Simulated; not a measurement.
# Bands of 2H-MoSe₂ bilayer, 2H (AA') along high-symmetry lines in an electric field

2H-MoSe₂ bilayer, 2H (AA'); a = 3.333 Å in the plane. An r²SCAN calculation by the program (a plane-wave cutoff of 500 eV and 18 × 18 × 1 k-points). The field stands at right angles to the layer. Each panel has its zero at its own valence-band top.

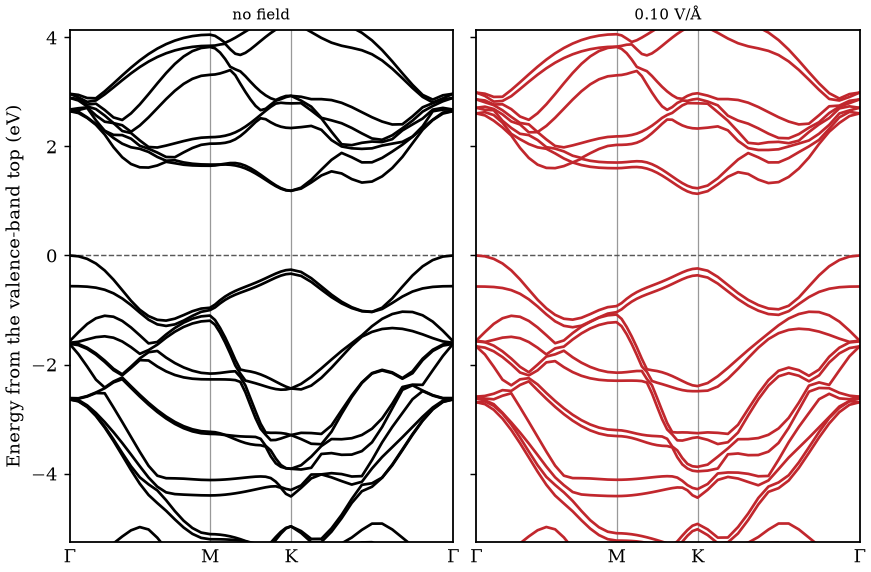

| field | gap on the path (eV) | smallest vertical gap (eV) | valence top | conduction bottom |
| --- | --- | --- | --- | --- |
| no field | 1.19 | 1.45 | Γ | K |
| 0.10 V/Å | 1.13 | 1.37 | Γ | K |

The gap on this path is largest with no field, 1.19 eV, and smallest with 0.10 V/Å, 1.13 eV. Spin–orbit coupling isn't included.

What the underlying runs cost (r2SCAN-D4, MoSe2, 6 atoms, k-mesh 18×18×1, cutoff 500 eV), all on 4 threads of Arm Neoverse V1, shared host:

| run | wall time |
| --- | --- |
| SCF, bands and DOS | 76 s |
| SCF and bands (altered settings) | 2.9 min |
